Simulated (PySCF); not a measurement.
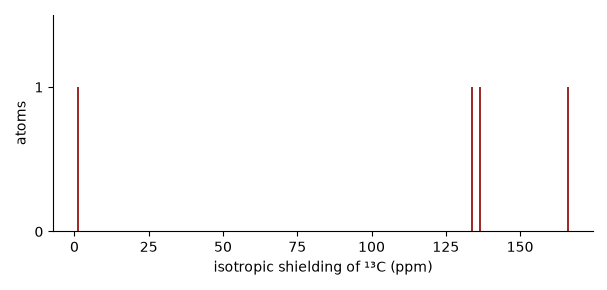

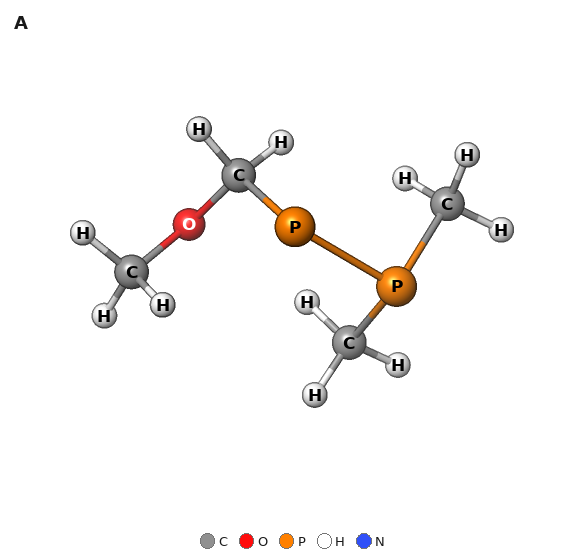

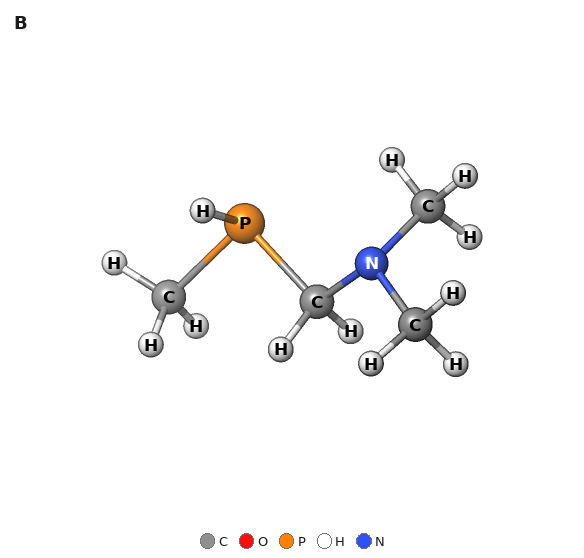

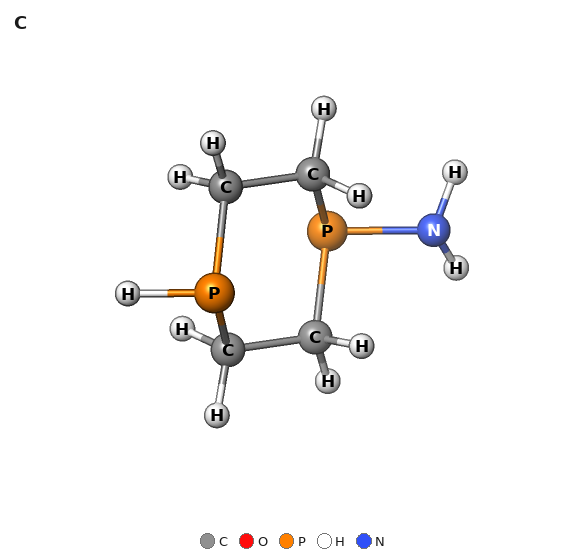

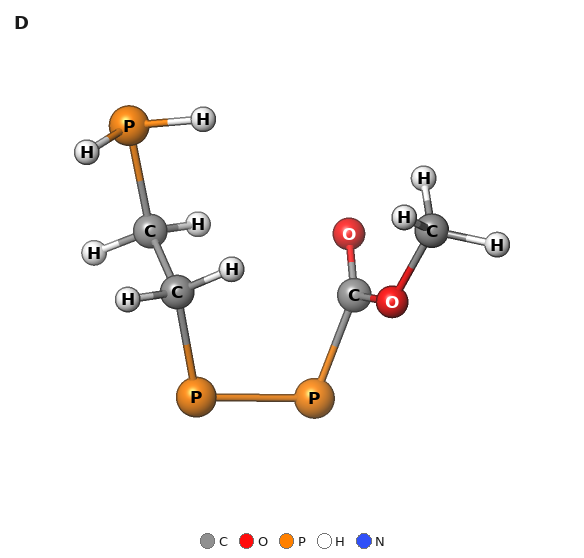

The sticks are computed shieldings of one of the molecules, for one fixed geometry (GFN2-xTB) with near-equal lines merged to their mean. Low shielding means a high chemical shift. Method: GIAO PBE0/pcSseg-1 NMR shielding, non-relativistic, gas phase (PySCF 2.14.0).

Which molecule gives this pattern?

Answer. D, `COC(=O)/P=P\CCP`. Its 4 C atoms give lines at 1.1, 133.9, 136.5, 166.2 ppm.

The geometry is semi-empirical. Around P such bond lengths and angles can be off by a tenth of an ångström or more and by several degrees, and values that hang on the shape move with them.

Time and hardware: 4 timed runs behind this (PBE0/pcSseg-1 NMR shielding; inputs of 18 atoms) took 82 s to 2.2 min of wall time each, on one thread (processor not recorded).
